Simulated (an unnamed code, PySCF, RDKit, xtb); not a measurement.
# C2H4FNaSn: a search for the lowest isomer, part 2 of 3

Task: start from the formula C2H4FNaSn, draw up candidate structures, narrow them down in stages, and characterise the one that lies lowest at 298.15 K.

xtb, the unnamed code and PySCF; isolated molecules. The steps go on from the part before.

### 6 Third filter: density-functional geometries

6 candidates are relaxed at PBE-D3(BJ)/def2-SVP (chosen among the lowest in one piece). The first, c165a:

input.yaml reads:

```yaml
crystal:
  periodic: [false, false, false]
  atoms:
    - {symbol: C, position_ang: [0.712272, 0.766807, 1.474595]}
    - {symbol: C, position_ang: [0.628822, 1.961743, 0.606291]}
    - {symbol: F, position_ang: [-2.022664, 0.404526, -0.184314]}
    - {symbol: Na, position_ang: [-1.828849, 2.105800, -0.949482]}
    - {symbol: Sn, position_ang: [0.183674, -0.024264, -0.533700]}
    - {symbol: H, position_ang: [1.702649, 0.509353, 1.828751]}
    - {symbol: H, position_ang: [-0.042691, 0.685845, 2.243543]}
    - {symbol: H, position_ang: [1.570834, 2.450709, 0.397792]}
    - {symbol: H, position_ang: [-0.138826, 2.673812, 0.891692]}
basis:
  gaussian:
    orbitals: def2-SVP
scf:
  lower_state_search: "off"
hamiltonian:
  xc: pbe
  dispersion: d3bj
relax:
  f_tol: 0.003
```

Run with:

```console
$ dft run input.yaml --threads 2 --pin off --max-ram 4350MiB --events-out events.jsonl --progress --plain --runs-dir runs
```

The program printed, cut to the lines that bear on the results:

```text
Warning: RAYON_NUM_THREADS=2 ignored (pool sized by the plan → 2); use --threads N
[...]
Functional definition: PBE
  name "PBE"
[...]
1162 factors; their error is unknown
[...]
mean field -15090.64364206 eV, -554.5709250399 hartree, gradient 7.3e-6 eV, S^2 0.000000; 0 other end points of the search recorded, 0 dependent functions left out
[...]
reference -15090.64369614 eV, -554.5709270273 hartree; 29, 29 occupied and 74, 74 virtual orbitals, 1162 factors
[...]
Atom 5 at     1.715038     0.503793     1.829462 Å, force    -0.000008    -0.000283     0.000079 eV/Å
Atom 6 at    -0.078043     0.624266     2.239085 Å, force    -0.000004     0.000175     0.000402 eV/Å
Atom 7 at     1.501226     2.470096     0.263842 Å, force     0.000236     0.000252     0.000032 eV/Å
Atom 8 at    -0.166880     2.748431     0.945884 Å, force    -0.000010     0.001164     0.000170 eV/Å
Dipole moment:    -0.456183     0.988634    -0.388909 e Å
Checks for a lower state left out: stability, starts, cluster_reference, orbital_swaps, neighbouring_geometries, increment
```

It took 16 s on 2 threads of Arm Neoverse V2, shared host.

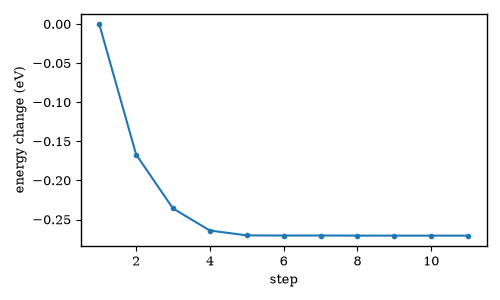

Energy along the run, all evaluated steps.

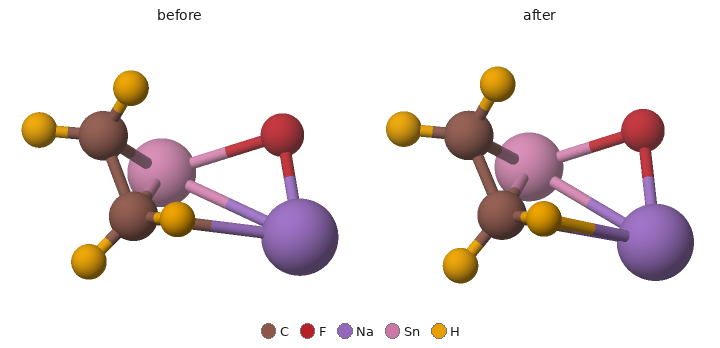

Before and after, at one scale.

After the run. Bond lengths: C1–C2 1.484 Å, C2–Na4 2.705 Å, F3–Na4 2.075 Å, C1–Sn5 2.270 Å, C1–H6 1.104 Å, C1–H7 1.103 Å, C2–H8 1.104 Å, C2–H9 1.112 Å. Some angles: C1–C2–Na4 118.2°, C2–C1–Sn5 77.3°, C2–Na4–F3 81.0°, C1–C2–H8 117.4°, C1–C2–H9 115.9°, Na4–C2–H8 118.6°, Na4–C2–H9 64.1°.

### 7 The relaxed candidates

```
label     spin  r2SCAN-D4/def2-SVP (kcal/mol)  PBE-D3(BJ)/def2-SVP, relaxed (kcal/mol)  time                                         note
 c552  singlet                            7.1                                      0.0  44 s                        same minimum as c165a
c165a  singlet                            0.0                                      0.0  16 s      rearranged to [CH2]1[CH2][Sn][F][Na]1 ‡
c698a  singlet                           16.9                                      3.5  29 s  rearranged to [CH2][CH]1[Na]2[H][Sn]1[F]2 ‡
 c783  singlet                           17.9                                      3.5  51 s                        same minimum as c698a
c893a  singlet                            3.2                                      3.7  16 s                                             
c561a  singlet                            4.8                                      4.3  21 s       rearranged to [CH]1[CH3][Na][F][Sn]1 ‡
```

‡ marks the bonded skeleton alone, with all bonds drawn single: no Lewis structure was assigned that passes a check against the bond lengths.

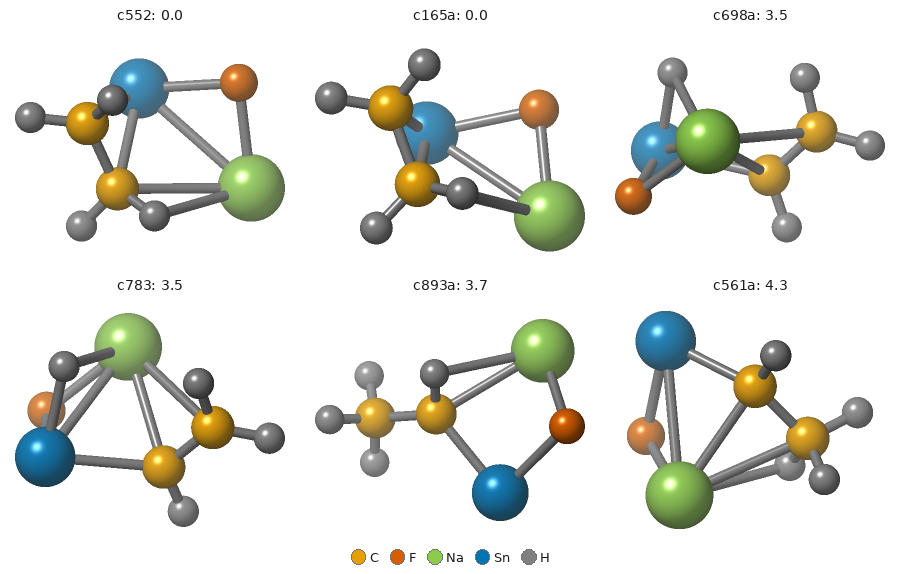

The relaxed structures, with energies at PBE-D3(BJ)/def2-SVP in kcal/mol.

### 8 Vibrations and thermal terms

The lowest few in one piece go on as finalists. Harmonic vibrations at PBE-D3(BJ)/def2-SVP test each finalist and give the zero-point energy and the thermal terms. The first, c165a:

input.yaml reads:

```yaml
crystal:
  periodic: [false, false, false]
  atoms:
    - {symbol: C, position_ang: [0.707380, 0.792306, 1.482668]}
    - {symbol: C, position_ang: [0.571664, 1.987214, 0.612769]}
    - {symbol: F, position_ang: [-1.960094, 0.300791, -0.171651]}
    - {symbol: Na, position_ang: [-1.653753, 2.216182, -0.907583]}
    - {symbol: Sn, position_ang: [0.128683, -0.108749, -0.519309]}
    - {symbol: H, position_ang: [1.715038, 0.503793, 1.829462]}
    - {symbol: H, position_ang: [-0.078043, 0.624266, 2.239085]}
    - {symbol: H, position_ang: [1.501226, 2.470096, 0.263842]}
    - {symbol: H, position_ang: [-0.166880, 2.748431, 0.945884]}
basis:
  gaussian:
    orbitals: def2-SVP
total_charge: 0
magnetization:
  spin_polarized: false
hamiltonian:
  xc: pbe
  dispersion: d3bj
scf:
  lower_state_search: off
phonons: {}
```

Run with:

```console
$ dft run input.yaml --threads 2 --pin off --max-ram 4350MiB --events-out events.jsonl --progress --plain --runs-dir runs
```

The program printed, cut to the lines that bear on the results:

```text
Warning: RAYON_NUM_THREADS=2 ignored (pool sized by the plan → 2); use --threads N
Functional definition: PBE
  name "PBE"
[...]
1162 factors; their error is unknown
[...]
mean field -15090.91329395 eV, -554.5808345642 hartree, gradient 1.4e-6 eV, S^2 0.000000; 0 other end points of the search recorded, 0 dependent functions left out
[...]
reference -15090.91334850 eV, -554.5808365690 hartree; 29, 29 occupied and 74, 74 virtual orbitals, 1162 factors
[...]
Atom 7 at     1.501226     2.470096     0.263842 Å, force     0.000247     0.000267     0.000033 eV/Å
Atom 8 at    -0.166880     2.748431     0.945884 Å, force     0.000147     0.001258     0.000171 eV/Å
Dipole moment:    -0.456184     0.988632    -0.388907 e Å
Vibrations: 88.60 139.89 166.04 181.52 307.42 348.87 400.65 422.20 590.50 602.71 809.51 817.16 878.94 1064.57 1170.04 1348.59 1383.39 2965.65 3042.82 3094.76 3137.61 cm⁻¹, zero-point energy 1.423428 eV
Checks for a lower state left out: stability, starts, cluster_reference, orbital_swaps, neighbouring_geometries, increment
```

It took 62 s on 2 threads of Arm Neoverse V2, shared host.

### 9 Zero-point energy and free-energy terms

At 298.15 K and 1 atm, ideal gas, rigid rotor and harmonic oscillator:

```
label                         SMILES     spin  point group  lowest mode (cm⁻¹)  zero-point (kcal/mol)  G − E (kcal/mol)
c165a      [CH2]1[CH2][Sn][F][Na]1 ‡  singlet           C1                  89                   32.8              11.8
c698a  [CH2][CH]1[Na]2[H][Sn]1[F]2 ‡  singlet           C1                  96                   30.3               9.0
c893a       [CH3][CH]1[Na][F][Sn]1 ‡  singlet           C1                 102                   33.0              11.7
c561a       [CH]1[CH3][Na][F][Sn]1 ‡  singlet           C1                  90                   33.1              11.9
```

Chiral structures get −RT ln 2 for their mirror image.

‡ marks the bonded skeleton alone, with all bonds drawn single: no Lewis structure was assigned that passes a check against the bond lengths.

### 10 Last filter: a higher level

Single points at CCSD(T)/def2-SVP + MP2/def2-TZVPP - MP2/def2-SVP on the refined geometries decide the order.

c165a, CCSD(T)/def2-SVP:

Changes to input.yaml since step 8:

```diff
@@ -15,10 +15,4 @@
     orbitals: def2-SVP
-total_charge: 0
-magnetization:
-  spin_polarized: false
-hamiltonian:
-  xc: pbe
-  dispersion: d3bj
-scf:
-  lower_state_search: off
-phonons: {}
+correlation:
+  method: ccsd_t
+  frozen_orbitals: {Sn: 4, Na: 1, F: 1, H: 0, C: 1}
```

Run with:

```console
$ dft run input.yaml --threads 2 --pin off --max-ram 4350MiB --events-out events.jsonl --progress --plain --runs-dir runs
```

The program printed, cut to the lines that bear on the results:

```text
Warning: RAYON_NUM_THREADS=2 ignored (pool sized by the plan → 2); use --threads N
Functional definition: HF
  name "HF"
[...]
1110 factors; integrals over basis functions are off by at most 1.1e-3 eV
[...]
mean field -15035.07720429 eV, -552.5288961161 hartree, gradient 2.5e-6 eV, S^2 0.000000; 0 other end points of the search recorded, 0 dependent functions left out; unrestricted orbitals would lower it
8 core orbitals not correlated: weight in the atoms' cores, before any rotation towards them, 1.000 or more for the frozen orbitals, at most 0.000 for the correlated occupied ones
reference -15035.07720429 eV, -552.5288961161 hartree; 21, 21 occupied and 74, 74 virtual orbitals, 1110 factors
second order -16.10527428 eV of doubles, -0.00000000 eV of singles
cycle   1  -16.39564698 eV  change   -2.9e-1 eV  update   1.1e-1
[...]
cycle  10  -16.97622068 eV  change   -3.4e-5 eV  update   3.9e-5
perturbative correction -0.54805319 eV, -0.0201405831 hartree
Total energy: -15052.60147815 eV, -553.1729013024 hartree
```

Run time: 14 s. Hardware: 2 threads of Arm Neoverse V2, shared host.

### 11 c165a at MP2/def2-TZVPP

Changes to input.yaml since step 10:

```diff
@@ -1 +1,4 @@
+basis:
+  gaussian:
+    orbitals: def2-TZVPP
 crystal:
@@ -12,7 +15,4 @@
     - {symbol: H, position_ang: [-0.166880, 2.748431, 0.945884]}
-basis:
-  gaussian:
-    orbitals: def2-SVP
 correlation:
-  method: ccsd_t
+  method: mp2
   frozen_orbitals: {Sn: 4, Na: 1, F: 1, H: 0, C: 1}
```

Run with:

```console
$ dft run input.yaml --threads 2 --pin off --max-ram 4350MiB --events-out events.jsonl --progress --plain --runs-dir runs
```

The program printed, cut to the lines that bear on the results:

```text
Warning: RAYON_NUM_THREADS=2 ignored (pool sized by the plan → 2); use --threads N
Functional definition: HF
  name "HF"
[...]
1658 factors; integrals over basis functions are off by at most 9.8e-4 eV
[...]
mean field -15042.60048758 eV, -552.8053716776 hartree, gradient 2.6e-6 eV, S^2 0.000000; 0 other end points of the search recorded, 0 dependent functions left out; unrestricted orbitals would lower it
8 core orbitals not correlated: weight in the atoms' cores, before any rotation towards them, 1.000 or more for the frozen orbitals, at most 0.000 for the correlated occupied ones
reference -15042.60048758 eV, -552.8053716776 hartree; 21, 21 occupied and 202, 202 virtual orbitals, 1658 factors
second order -30.15715354 eV of doubles, -0.00000000 eV of singles
Total energy: -15072.75764112 eV, -553.9136266289 hartree
```

Wall time 6.3 s (2 threads of Arm Neoverse V2, shared host); peak memory 0.63 GiB.

### 12 c698a at CCSD(T)/def2-SVP

input.yaml reads:

```yaml
crystal:
  periodic: [false, false, false]
  atoms:
    - {symbol: C, position_ang: [0.028737, 0.797743, -0.122629]}
    - {symbol: C, position_ang: [0.012178, 2.094638, -0.518490]}
    - {symbol: F, position_ang: [0.971209, -0.169682, 2.598439]}
    - {symbol: Na, position_ang: [1.320330, 1.786724, 1.996093]}
    - {symbol: Sn, position_ang: [-0.992345, -0.091055, 1.738320]}
    - {symbol: H, position_ang: [-1.015077, 1.674099, 2.381402]}
    - {symbol: H, position_ang: [0.523401, 0.087513, -0.818919]}
    - {symbol: H, position_ang: [0.440664, 2.447182, -1.478989]}
    - {symbol: H, position_ang: [-0.496545, 2.875634, 0.084831]}
basis:
  gaussian:
    orbitals: def2-SVP
correlation:
  method: ccsd_t
  frozen_orbitals: {Sn: 4, Na: 1, F: 1, H: 0, C: 1}
```

Run with:

```console
$ dft run input.yaml --threads 2 --pin off --max-ram 4350MiB --events-out events.jsonl --progress --plain --runs-dir runs
```

The program printed, cut to the lines that bear on the results:

```text
Warning: RAYON_NUM_THREADS=2 ignored (pool sized by the plan → 2); use --threads N
Functional definition: HF
  name "HF"
[...]
1106 factors; integrals over basis functions are off by at most 1.3e-3 eV
[...]
mean field -15035.56033929 eV, -552.5466510002 hartree, gradient 1.8e-6 eV, S^2 0.000000; 0 other end points of the search recorded, 0 dependent functions left out
8 core orbitals not correlated: weight in the atoms' cores, before any rotation towards them, 1.000 or more for the frozen orbitals, at most 0.000 for the correlated occupied ones
reference -15035.56033929 eV, -552.5466510002 hartree; 21, 21 occupied and 74, 74 virtual orbitals, 1106 factors
second order -15.58420135 eV of doubles, -0.00000000 eV of singles
cycle   1  -16.04973944 eV  change   -4.7e-1 eV  update   1.1e-1
[...]
cycle  10  -16.65323677 eV  change   -1.8e-5 eV  update   2.4e-5
perturbative correction -0.50645085 eV, -0.0186117254 hartree
Total energy: -15052.72002691 eV, -553.1772578888 hartree
```

Wall time 13 s (2 threads of Arm Neoverse V2, shared host).

For c165a, c893a, c561a the log finds that unrestricted Hartree-Fock orbitals lie lower, a sign to watch the closed-shell reference there.

### 13 Free energies and the winner

Energies in kcal/mol from c698a; G adds the thermal terms to the CCSD(T)/def2-SVP + MP2/def2-TZVPP - MP2/def2-SVP energy.

```
label                         SMILES     spin  PBE-D3(BJ)/def2-SVP  HF/def2-SVP  MP2/def2-SVP  CCSD(T)/def2-SVP + MP2/def2-TZVPP - MP2/def2-SVP    G  share at equilibrium     T1
c698a  [CH2][CH]1[Na]2[H][Sn]1[F]2 ‡  singlet                  0.0          0.0           0.0                                               0.0  0.0                94.9 %  0.012
c165a      [CH2]1[CH2][Sn][F][Na]1 ‡  singlet                 -3.5         11.1          -0.9                                              -1.0  1.7                 5.0 %  0.012
c893a       [CH3][CH]1[Na][F][Sn]1 ‡  singlet                  0.2         10.9           0.0                                               1.7  4.4                 0.1 %  0.014
c561a       [CH]1[CH3][Na][F][Sn]1 ‡  singlet                  0.9         12.4           1.0                                               1.9  4.7               < 0.1 %  0.013
```

‡ marks the bonded skeleton alone, with all bonds drawn single: no Lewis structure was assigned that passes a check against the bond lengths.

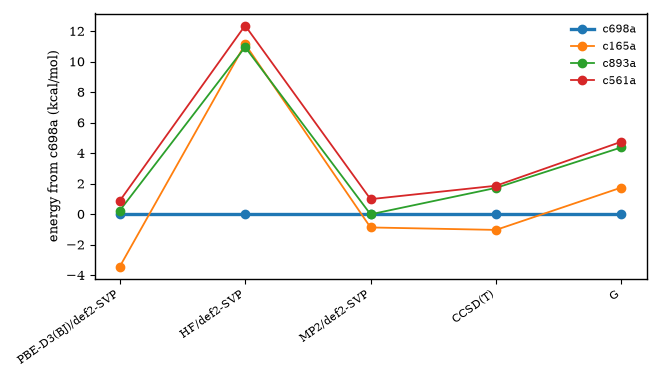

The finalists at each level, measured from c698a.

Lowest found: c698a, `[CH2][CH]1[Na]2[H][Sn]1[F]2` ‡, a singlet of point group C1. Bond lengths: C1–C2 1.356 Å, F3–Na4 2.077 Å, C1–Sn5 2.301 Å, Sn5–H6 1.879 Å, C1–H7 1.111 Å, C2–H8 1.109 Å, C2–H9 1.110 Å. Angles: C2–C1–Sn5 126.9°, C1–C2–H8 123.5°, C1–C2–H9 121.3°, C2–C1–H7 115.7°, Sn5–C1–H7 117.2°, C1–Sn5–H6 85.4°, H8–C2–H9 115.1°.

```xyz
9

C     0.0287    0.7977   -0.1226
C     0.0122    2.0946   -0.5185
F     0.9712   -0.1697    2.5984
Na    1.3203    1.7867    1.9961
Sn   -0.9923   -0.0911    1.7383
H    -1.0151    1.6741    2.3814
H     0.5234    0.0875   -0.8189
H     0.4407    2.4472   -1.4790
H    -0.4965    2.8756    0.0848
```

‡ marks the bonded skeleton alone, with all bonds drawn single: no Lewis structure was assigned that passes a check against the bond lengths.

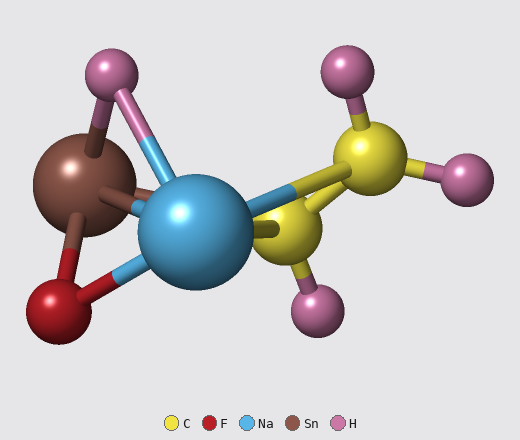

The lowest structure found, seen from a chosen angle (carbon yellow, fluorine red, sodium blue, tin brown, hydrogen pink).

[end of part 2 of 3]
